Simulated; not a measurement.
```yaml
atoms:
  - { symbol: O, position_ang: [0.1609, -1.1208, -0.6684] }
  - { symbol: C, position_ang: [0.1993, -0.3031, 0.2718] }
  - { symbol: O, position_ang: [0.6251, -0.3877, 1.4233] }
  - { symbol: O, position_ang: [-0.3581, 0.9715, -0.0560] }
  - { symbol: H, position_ang: [-0.6272, 0.8402, -0.9706] }
```

Geometry: PBE0-D4/def2-TZVPD.

The calculation used an electronic-structure code, RKS PBE0-D4/def2-TZVPPD.

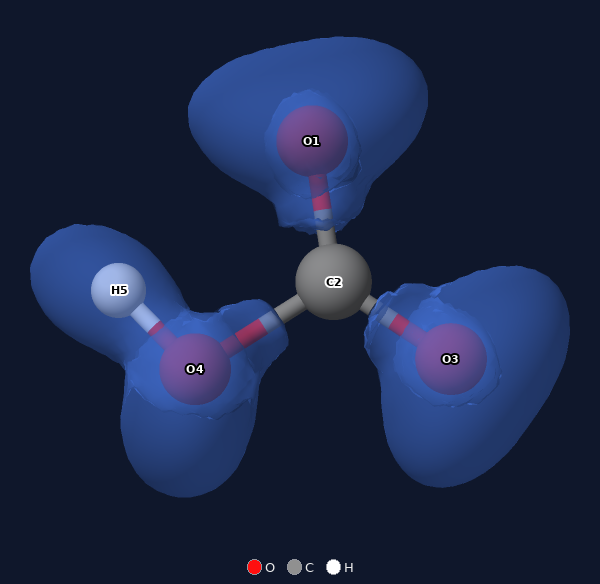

CHO₃ (SMILES O=C([O-])O) (charge −1). Isosurface of the electron localisation function at 0.75 (blue), seen across its widest extent. Only the valence region is drawn (cores and ρ < 0.01 e/Å³ removed).

Where are the electrons localised?

At this value the surface marks out two regions on O in which the atom's valence shell and bonds are merged and one joined region spread over several atoms (H, O), in which their bonds and any lone pairs are merged.

Values along some short contacts:
C–O (1.23 Å): the ELF peaks at about 0.85 between the atoms; a polar covalent bond. O–H (0.96 Å): the ELF climbs to about 1 towards the hydrogen, as it does in any bond to H (an ordinary covalent bond to hydrogen).

The PBE0-D4/def2-TZVPPD single point behind this (5 atoms in its input) took 1.4 s on 2 threads (processor not recorded). The program was a development build.
